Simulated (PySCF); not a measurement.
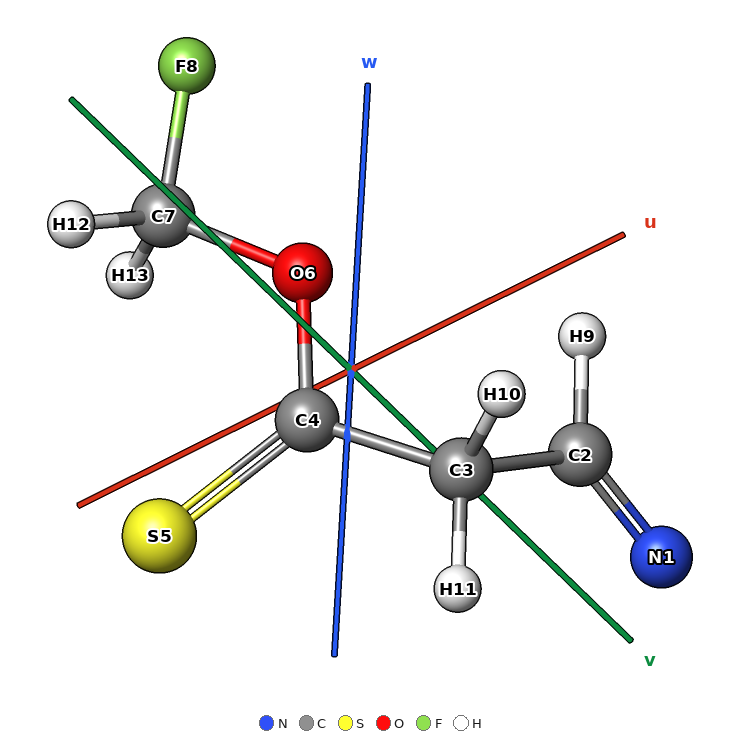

The lines u, v and w are the principal axes of the g tensor. The species is neutral and a spin doublet. The geometry was computed by an optimisation with GFN2-xTB. No frequency run is at hand to confirm it as a minimum. Level of theory: UKS B3LYP, pcH-1 on C F H N O S, non-relativistic, mean-field spin-orbit, GIAO (PySCF 2.14.0).

Question. Along which axis does g lie farthest from the free-electron value?

Answer. Along u: the shift is 3887 ppm.

Give the principal values and shifts.

```
axis        g  shift (ppm)
   u  2.00621         3887
   v  2.00164         −684
   w  2.00275          432
```

The PySCF run behind this (13 atoms in its input) needed 75 s of wall time on one thread of Arm Neoverse V1, with a peak memory of 0.93 GiB. The host was shared, so the time is rough.
